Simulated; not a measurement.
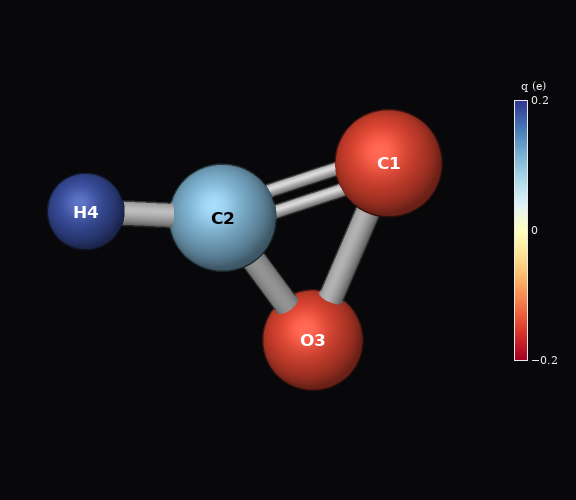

Atoms are coloured by their Mulliken charges. The species is neutral and a spin doublet. The geometry was computed by an optimisation with PBE0-D4/def2-TZVP. No frequency run is at hand to confirm it as a minimum. Properties computed with UKS PBE0-D4/def2-TZVP.

List the Mulliken charges.

```csv
atom,value (e)
C1,−0.15
C2,0.11
O3,−0.15
H4,0.18
```

Mulliken values depend strongly on the basis set and can even reverse the polarity of a bond.

Run time: the PBE0-D4/def2-TZVP relaxation behind this (4 atoms in its input) took 13 s of wall time on 2 threads of Arm Neoverse V2. The host was shared, so the time is rough. The program was a development build.
